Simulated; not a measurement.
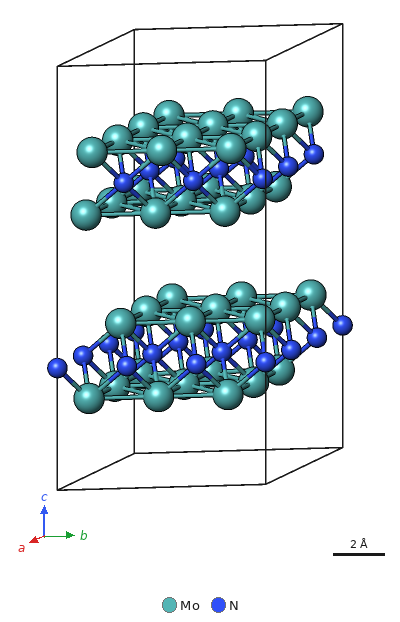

Figure 1. The structure (ball-and-stick view of the 3 × 3 repeat of the cell, with the vacuum cut short, seen slightly off an axis). Near neighbours in the crystal (not all of them lie inside the picture): Mo has 6 Mo at 2.77 Å and 3 N at 2.13 Å; N has 6 Mo at 2.13 Å.

## Run report: Mo2N, single-point calculation

- system: Mo2N (slab, 6 atoms in the cell)
- method: DFT PBE+D3(BJ), scalar-relativistic, plane waves, PAW, PAW set soft_1, no spin polarisation

Figures and captions count atoms from 1; the log counts them from 0 in places.

## Log
```
Engine: dft, aarch64-unknown-linux-gnu
Pseudopotentials: kind: paw
Pseudopotential: Mo, paw, valence charge 14, recommended cutoff 420 eV (normal), [file]
Pseudopotential: N, paw, valence charge 5, recommended cutoff 420 eV (normal), [file]
Functional definition: PBE
  parameter kappa = 0.804
  parameter beta = 0.06672455060314922
  exchange = pbe_x(kappa = kappa, mu = beta*pi^2/3)
  correlation = pbe_c(beta = beta)
Crystal: 6 atoms, lattice volume = 153.961 Å³
Basis set: ecut = 420 eV, 3017 PW (Γ), exchange–correlation on 40×40×320 points (8 copies of the dense FFT grid, shifted against one another)
Bands: 40, of which v1, the nominal top of the filled ones, is band 33 counted from 1 (32 counted from 0)
Symmetry: 2 space group operations
k-points: 43 of 144 (time reversal used)
Non-local potential: Mo, projectors of the file, l = 0: 3, l = 1: 2, l = 2: 2, l = 3: 1
Non-local potential: N, projectors of the file, l = 0: 2, l = 1: 2, l = 2: 1
PAW form: soft (Blöchl's): semilocal exchange-correlation on the pseudo side does not see the compensation charge
PAW one-centre angular grid: Mo, 590 points (default); XC on 64 Gauss nodes
PAW one-centre angular grid: N, 110 points (default); XC on 64 Gauss nodes
Initial density: superposition of atomic densities (neutral atoms: chi_scale 0, normalization atom)
Initial wavefunctions: pseudopotential atomic-orbital guess
Functional: x = pbe(κ = 0.804, μ = 0.2195149727645171), c = pbe(β = 0.06672455060314922)
SCF iter   1: F=—  HF=-20597.650931 eV  |F-HF|=—  |Δ(HF+E_count)|=         —  Δρ=1.22e-1  dr2=3.12e1  ethr=3.10e-3  p=-0.000 e·Å  D=-2.19e-6 V/Å  ΔV_dip=0.00 eV  dr2_dipole=4.91e-9  V_vac-E_F(+/−)=5.82/5.82 eV  ⟨swp⟩=8.0  Hψ=8514  notcnv=0
efield: sawtooth ramp at fractional position 0.8914 (placed from the atoms, in the widest stretch of the axis that holds none; the zero of the levels goes with the place), width 0.0400; the density the first Hamiltonian is built on has a dipole p = -0.000 e·Å; the dipole correction subtracts the counter field D = -2.19e-6 V/Å, which shifts the + side's vacuum level by +0.00 eV against the − side's; the planar-averaged density in the ramp window peaks in size at 7.6e-6 e/Å³
preconditioner: auto → LDOS  [metal: Δε(μ)=0.016 eV  Ē_g=7.805 eV  σ=0.100 eV  W_gap=0.09  n_scr=16 (ndim 8)  ℏωp=17.4 eV  f_vac=0.394  D(μ)=5.00/eV (n_scr^D=16)  β→1.0]
SCF iter   2: F=—  HF=-20591.315200 eV  |F-HF|=—  |Δ(HF+E_count)|=    6.34e0  Δρ=6.22e-2  dr2=7.06e0  ethr=3.10e-3  p=0.001 e·Å  D=8.12e-4 V/Å  ΔV_dip=-0.02 eV  dr2_dipole=1.05e-2  V_vac-E_F(+/−)=5.73/5.75 eV  ⟨swp⟩=4.0  Hψ=4728  notcnv=0  defer=97
SCF iter   3: F=—  HF=-20590.378167 eV  |F-HF|=—  |Δ(HF+E_count)|=   9.37e-1  Δρ=1.22e-2  dr2=3.98e-1  ethr=3.10e-3  p=-0.000 e·Å  D=-2.82e-4 V/Å  ΔV_dip=0.01 eV  dr2_dipole=1.71e-3  V_vac-E_F(+/−)=5.40/5.40 eV  ⟨swp⟩=2.8  Hψ=3630  notcnv=0  defer=78
SCF iter   4: F=—  HF=-20590.325587 eV  |F-HF|=—  |Δ(HF+E_count)|=   5.26e-2  Δρ=3.26e-3  dr2=2.57e-2  ethr=6.03e-4  p=-0.000 e·Å  D=-3.85e-5 V/Å  ΔV_dip=0.00 eV  dr2_dipole=8.18e-5  V_vac-E_F(+/−)=5.28/5.28 eV  ⟨swp⟩=3.7  Hψ=4226  notcnv=0  defer=75
SCF iter   5: F=—  HF=-20590.323795 eV  |F-HF|=—  |Δ(HF+E_count)|=   1.79e-3  Δρ=1.05e-3  dr2=3.72e-3  ethr=3.89e-5  p=-0.000 e·Å  D=-7.89e-5 V/Å  ΔV_dip=0.00 eV  dr2_dipole=4.23e-5  V_vac-E_F(+/−)=5.21/5.21 eV  ⟨swp⟩=2.0  Hψ=2760  notcnv=0  defer=75
SCF iter   6: F=—  HF=-20590.323463 eV  |F-HF|=—  |Δ(HF+E_count)|=   3.31e-4  Δρ=2.91e-4  dr2=2.43e-4  ethr=5.64e-6  p=0.000 e·Å  D=1.60e-5 V/Å  ΔV_dip=-0.00 eV  dr2_dipole=1.49e-6  V_vac-E_F(+/−)=5.18/5.18 eV  ⟨swp⟩=2.6  Hψ=3023  notcnv=0  defer=75
SCF iter   7: F=—  HF=-20590.323506 eV  |F-HF|=—  |Δ(HF+E_count)|=   4.22e-5  Δρ=9.05e-5  dr2=3.06e-5  ethr=3.69e-7  p=0.000 e·Å  D=1.16e-7 V/Å  ΔV_dip=-0.00 eV  dr2_dipole=1.94e-7  V_vac-E_F(+/−)=5.16/5.16 eV  ⟨swp⟩=3.3  Hψ=3327  notcnv=0  defer=75
SCF iter   8: F=—  HF=-20590.323513 eV  |F-HF|=—  |Δ(HF+E_count)|=   7.11e-6  Δρ=3.91e-5  dr2=5.72e-6  ethr=4.64e-8  p=0.000 e·Å  D=6.81e-6 V/Å  ΔV_dip=-0.00 eV  dr2_dipole=1.87e-7  V_vac-E_F(+/−)=5.15/5.15 eV  ⟨swp⟩=2.6  Hψ=2672  notcnv=0  defer=75
SCF iter   9: F=—  HF=-20590.323513 eV  |F-HF|=—  |Δ(HF+E_count)|=   2.06e-8  Δρ=1.15e-5  dr2=4.48e-7  ethr=8.67e-9  p=-0.000 e·Å  D=-4.89e-6 V/Å  ΔV_dip=0.00 eV  dr2_dipole=2.25e-9  V_vac-E_F(+/−)=5.14/5.14 eV  ⟨swp⟩=2.6  Hψ=2694  notcnv=0  defer=75
SCF iter  10: F=—  HF=-20590.323513 eV  |F-HF|=—  |Δ(HF+E_count)|=   6.89e-8  Δρ=5.58e-6  dr2=1.33e-7  ethr=1.52e-10  p=0.000 e·Å  D=1.31e-7 V/Å  ΔV_dip=-0.00 eV  dr2_dipole=1.75e-12  V_vac-E_F(+/−)=5.14/5.14 eV  ⟨swp⟩=20.6  Hψ=17093  notcnv=0
SCF iter  11: F=-20590.323513 eV  HF=-20590.323513 eV  |F-HF|=8.11e-10  |Δ(HF+E_count)|=   2.83e-9  Δρ=1.54e-6  dr2=5.31e-9  ethr=1.52e-10  p=-0.000 e·Å  D=-1.58e-6 V/Å  ΔV_dip=0.00 eV  dr2_dipole=1.05e-10  V_vac-E_F(+/−)=5.14/5.14 eV  ⟨swp⟩=11.4  Hψ=13085  notcnv=0
SCF 1 converged in 11 iterations: F = -20590.323513 eV  dr2 = 5.31e-9
  greatest PAW one-centre occupation: 0.999 electrons in one spin orbital (limit 2), on the Mo atom at site 1 (counted from 0), in its partial waves of l = 0
```

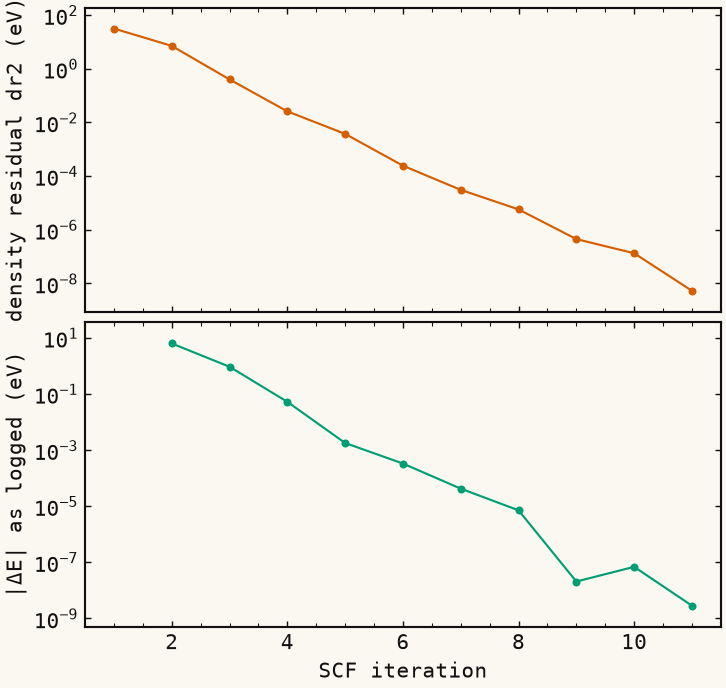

Figure 2. Convergence of the self-consistent field: density residual dr2 and size of the energy change against the SCF iteration. The residual falls at every step.

```
WARN: The output density's exchange-correlation potential varies sharply where the density is thin. Do not read a vacuum level from v_tot or v_xc, or from such a field of the output density. On a cell that repeats whose density bears no net charge and no dipole along the vacuum's axis use v_es (v_loc + v_h of the components); under efield.dipole_correction with no amplitude use v_es + v_field, which holds any external_charges[].barrier, or the levels of the report's work_function block, which leave it out; under a non-zero efield.amplitude the vacuum is tilted and has no level; on a cell that repeats and bears such a dipole with no correction it is tilted too, and efield.dipole_correction with no amplitude gives each side of its ramp a level where efield: is served; in a cell that repeats whose density bears a net charge (total_charge, or a fill off its count) it is curved and has none; of a slab under crystal.periodic whose density bears no net charge use v_es, which has a level on each side, short of where the two are joined; of another it falls or rises all the way out and has none; of a slab beside external_charges read slab_vacuum_level instead, which it has where they leave it neutral. The grid or the basis barely resolves most such structure, and the values can differ between equally converged runs; as a rule a tighter scf.convergence.dr2_threshold does not remove it. Where the density itself ripples (under the LDA too) a higher basis.ecutwfc lessens it. The files hold the spikes' plane waves up to the density's cutoff. Files: v_tot_of_output_density and the like, and their columns of v_z.tsv (output.write_potential); v_xc_of_output_density and the like, and their columns of v_comp_z.tsv (output.write_potential_components). Measured: with its Gaussian average of σ = 0.25 Å subtracted twice, the exchange-correlation potential is over 0.1 eV at 1066 of the grid points where the equally averaged density (valence and model cores) is under 1e-3 e/Å³, and 0.736 eV at the most among them, at an averaged density of 5.4e-7 e/Å³. The input density's (outcome.potential() and, of a run that writes arrays, v_tot and v_xc) is over 0.1 eV, so measured, at 103 points of its own thin density, 0.242 eV at the most. See output.write_potential in the manual, Limitations
SCF converged after 11 iterations
Free energy (F): -20590.323513 eV
Harris-Foulkes:  -20590.323513 eV  (|F-HF|=8.11e-10)
Internal energy: -20590.294348 eV  (E = F + TS)
E sigma→0 (E₀):  -20590.308930 eV
Entropy (-TS):   -0.029164 eV (-4.861 meV/atom)
Fermi energy:    7.089715 eV
Dipole field:    D = 0.000014 V/Å  (p = 0.000012 e·Å, saw-weighted, corrected)
Work function:   Φ+ = 5.1414 eV   Φ− = 5.1418 eV
Levels:          The Fermi level and band energies are counted from a zero that moves with the ramp; work functions are not
--- Per-component energies (eV) ---
  E_band       = -1047.968388
  E_kinetic    = 1944.669911
  E_local      = -47292.316690  (includes V_loc(G=0)·N_el)
  E_nonlocal   = 666.450037
  E_hartree    = 22668.134859
  E_xc         = -819.510815
  E_vxc        = -1023.920058  (∫ρ·V_xc dr)
  E_paw        = -13103.553892  (= ΣΔE_a)
  E_vpaw       = -679.110448  (= ΣTr[D̂ρ^β])
  E_aug_tail   = 0.002007  (compensation charges beyond the density's cutoff)
  E_efield     = 0.000000  (sawtooth field / dipole correction)
  E_vefield    = 0.000000  (∫n·V_field dr)
  E_ewald      = 15348.109088
  E_disp       = -2.278853  (pairwise vdW)
  E_smearing   = -0.029164  (= −TS)
  E_closure    = 0.000000  (closes the sum)
  Σ components = -20590.323513   (vs F -20590.323513, Δ=0.00e0)
--- Forces (eV/Å), atoms counted from 1 ---
  atom   1  Mo     0.00553474     0.00319548     0.53237598
  atom   2  Mo    -0.00073635    -0.00042513     0.04797139
  atom   3  N     -0.00611288    -0.00352927     0.04068228
  atom   4  Mo     0.00073637     0.00042515    -0.04797768
  atom   5  Mo    -0.00553474    -0.00319549    -0.53237686
  atom   6  N      0.00611268     0.00352916    -0.04067670
  max |Σ_I F_I| component: 1.59e-6 eV/Å
--- Band table (eV; the first three rows and the last of 43) ---
  k-point 0: bands = ["-54.4269", "-54.4269", "-54.3969", "-54.3969", "-28.8707", "-28.8697", "-28.5436", "-28.5427", "-27.7778", "-27.7778", "-27.7778", "-27.7777", "-27.7625", "-27.7625", "-27.7623", "-27.7623", "-9.8541", "-9.8525", "-0.7095", "-0.6934", "2.5860", "2.5860", "2.5860", "2.5861", "2.9321", "2.9549", "5.0262", "5.9529", "5.9533", "5.9538", "5.9543", "6.1474", "6.1480", "6.4952", "6.5515", "7.5752", "7.5755", "7.5757", "7.5758", "7.8317"]
  k-point 1: bands = ["-54.4139", "-54.4138", "-54.3846", "-54.3846", "-28.8515", "-28.8505", "-28.5334", "-28.5325", "-27.8666", "-27.8666", "-27.8486", "-27.8486", "-27.7991", "-27.7991", "-27.7802", "-27.7802", "-9.7837", "-9.7823", "-0.5254", "-0.5113", "2.2125", "2.2268", "2.5909", "2.5910", "3.1515", "3.1749", "5.1015", "5.3934", "5.3949", "6.1633", "6.1704", "6.1891", "6.1891", "6.5909", "6.6055", "7.1060", "7.3854", "7.4681", "7.4681", "7.7958"]
  k-point 2: bands = ["-54.3779", "-54.3779", "-54.3507", "-54.3507", "-28.7992", "-28.7984", "-28.5063", "-28.5055", "-28.1043", "-28.1042", "-28.0790", "-28.0790", "-27.8557", "-27.8557", "-27.8294", "-27.8294", "-9.5968", "-9.5959", "-0.1058", "-0.0976", "1.3753", "1.3959", "2.5548", "2.5549", "3.6013", "3.6319", "4.8139", "4.8410", "5.1520", "5.7630", "5.9474", "6.3669", "6.7604", "6.8702", "6.8702", "7.0576", "7.3500", "7.5299", "7.5299", "8.1279"]
  k-point 42: bands = ["-54.2269", "-54.2269", "-54.2108", "-54.2108", "-29.0497", "-29.0496", "-28.9870", "-28.9869", "-28.5105", "-28.5099", "-28.4145", "-28.4141", "-28.0768", "-28.0767", "-28.0313", "-28.0312", "-8.8866", "-8.8865", "-1.1201", "-1.1177", "-0.0681", "-0.0663", "1.9885", "1.9896", "2.4960", "2.5024", "5.0523", "5.0915", "6.2403", "6.4397", "7.4406", "7.6525", "7.9828", "8.1397", "8.1569", "8.3111", "9.2536", "9.6155", "10.3061", "10.3174"]
```

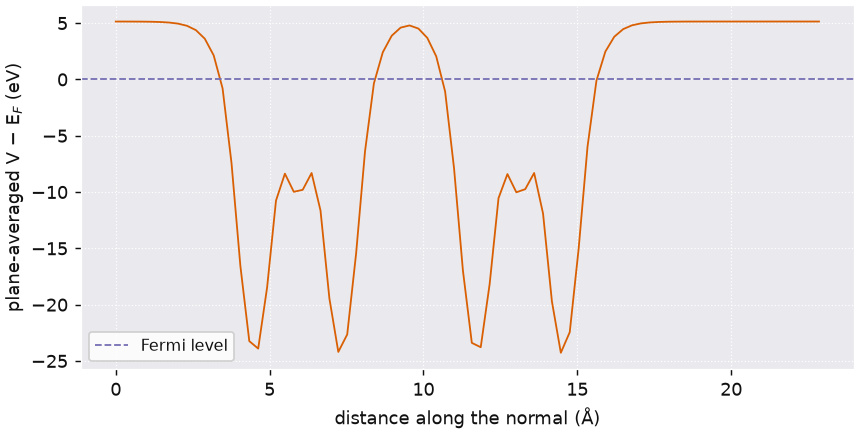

Figure 3. Plane average of the electrostatic potential energy of an electron across the cell, from the Fermi level. The vacuum level lies 5.14 eV above the Fermi level.

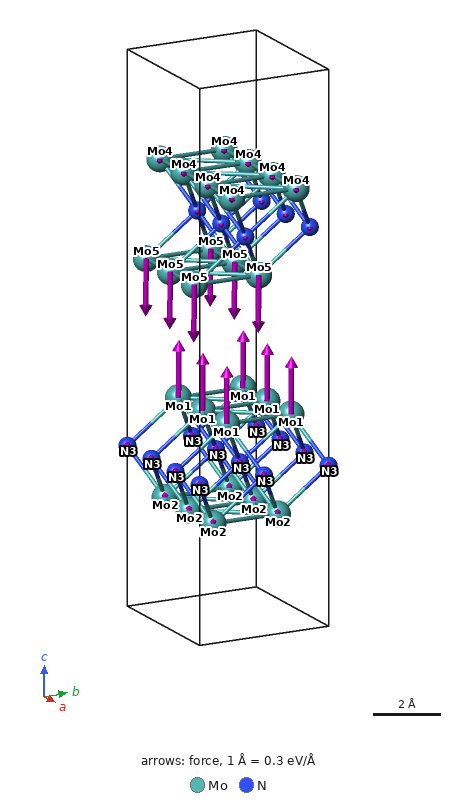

Figure 4. Forces on the atoms as pink arrows (ball-and-stick view of the 3 × 2 repeat of the cell, with the vacuum cut short, seen slightly off an axis; atoms are numbered from 1 in the order of the input). The largest act on Mo1, Mo5 (0.53 eV/Å). The geometry is not a stationary point of this energy.

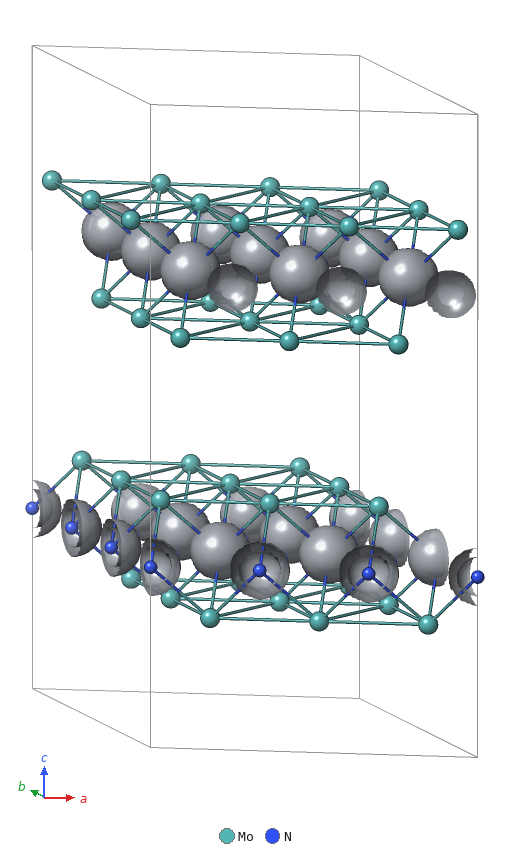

Figure 5. Isosurface of the electron localisation function at 0.75 (grey), seen slightly off an axis. Core shells and regions of very low density are left out. Sticks mark near contacts. Counts are for one cell; the picture repeats the cell along the surface. Profiles from the grid: Mo–N (2.13 Å): the ELF peaks at about 0.80 in the valence shell of N, 0.6 Å from its nucleus, and drops to about 0.20 between the two atoms (no shared pair; the contact is polar). Mo–Mo (2.77 Å): the ELF is about 0.30 at the midpoint; no localised pair between them. In a PAW calculation such maps are meaningful between the atoms, not at the nuclei.

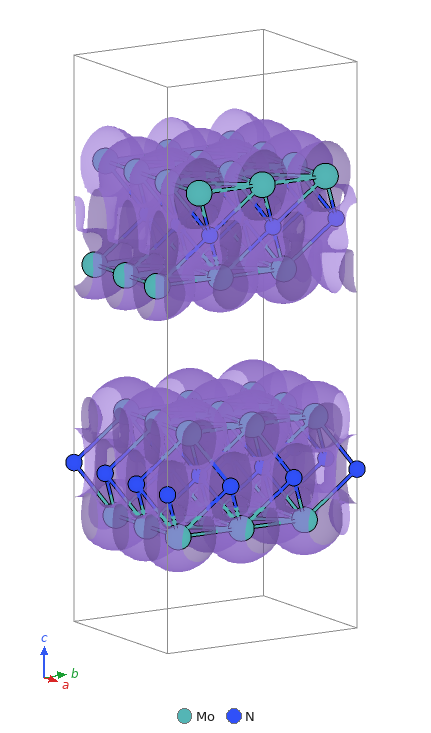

Figure 6. Isosurface of the valence charge density (pseudo) at 0.5 e/Å³ (purple), seen slightly off an axis. Sticks mark near contacts. At this value the density is joined into sheets; it holds about 80 % of the electrons treated as valence (semicore included). It is pinched off along the Mo–Mo (2.77 Å) contacts. On the grid the lowest density along these lines, outside the cores, is 0.66 e/Å³ (Mo–N, 2.13 Å) and 0.36 e/Å³ (Mo–Mo, 2.77 Å).

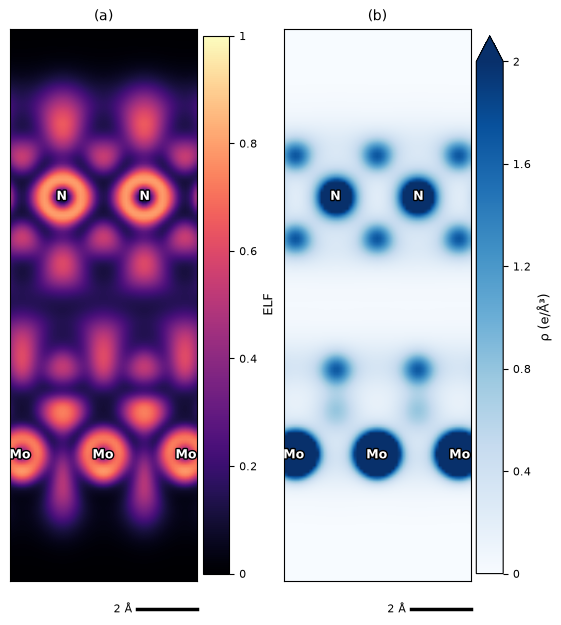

Figure 7. (a) ELF; (b) valence charge density (pseudo) on the (100) plane of the calculation cell, a cut from vacuum to vacuum. Atoms in the plane: Mo and N. Mo–Mo (2.77 Å): ρ at the midpoint is about 0.36 e/Å³; the ELF is about 0.30 at the midpoint; no shared electron pair. The density dies away to nearly zero in the vacuum. The strong features right at Mo lie inside the PAW spheres (semicore, d or f shells) and say nothing about bonding.

The run was set up as follows.

## Input
```yaml
crystal:
  lattice:
    - [2.771671825, 0.0, 0.0]
    - [-1.3858359125, 2.4003382114, 0.0]
    - [0.0, 0.0, 23.14174696]
  atoms:
    - { symbol: Mo, position: [0.3333333333, 0.6666666667, 0.3163492148] }
    - { symbol: Mo, position: [0.6666666667, 0.3333333333, 0.1944537726] }
    - { symbol: "N", position: [0.0, 0.0, 0.2554014937] }
    - { symbol: Mo, position: [0.0, 1.5, 0.6283772347] }
    - { symbol: Mo, position: [0.3333333333, 1.1666666667, 0.5064817924] }
    - { symbol: "N", position: [-0.3333333333, 0.8333333333, 0.5674295135] }
basis:
  ecutwfc: 420
kpoints:
  mp_grid: { grid: [12, 12, 1] }
hamiltonian:
  xc: pbe
  pseudopotentials: { kind: paw, paw: { folder: soft_1 } }
  dispersion: d3bj
scf:
  occupations: { method: gaussian, width: 0.1 }
output:
  forces: true
  eigenvalues: true
  write_density: true
  write_potential: true
  elf: true
  volumetric_format: npy
efield:
  axis: 3
  dipole_correction: true
  ramp_width: 0.04
```

Command:
```bash
dft run input.yaml --threads 2 --pin off --max-ram 6144MiB --backend cpu --events-out ev --progress --plain --runs-dir out
```

## Key numbers

- outcome: converged
- electrons treated: 66
- free energy: −20590.3235 eV
- work function, top face: 5.14 eV
- work function, bottom face: 5.14 eV
- Fermi energy: 7.090 eV
- gap on the k-point mesh: none (metallic)
- work function (upper face): 5.14 eV
- largest force (length of the vector): 0.532 eV/Å
- hardware: 2 threads of Arm Neoverse V2, 24 GiB of memory available, shared host
- wall time: 24 s (CPU time 48 s)
- peak memory: 0.48 GiB

## Remarks

Warnings of the run: the exchange-correlation potential is rough where the density is thin.
